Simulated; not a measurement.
The neutral bohrium atom in the configuration [Rn] 5f14 6d5 7s2. It is put inside a hard spherical wall of varying radius. The calculation used the in-house radial solver at this level: scalar-relativistic Kohn-Sham, PBE, spin-unpolarised, spherical densities, point nucleus. Wanted, and plotted below: the pressure on the wall (left axis) and the energy above the free species (right axis).

The pressure grows from 0.14 GPa at 8 bohr through 1300 GPa at 3 bohr to 280000 GPa at 1.5 bohr, and the energy above the free species from 0.0818 eV through 81.4 eV to 2407 eV. The pressure is −dE/dV with V = 4πR³/3.

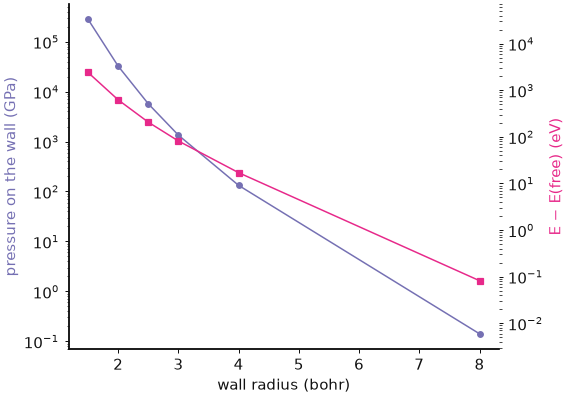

Run times: 8 timed runs behind this took 0.25 to 0.31 s of wall time each (median 0.27 s), on one thread (processor not recorded).
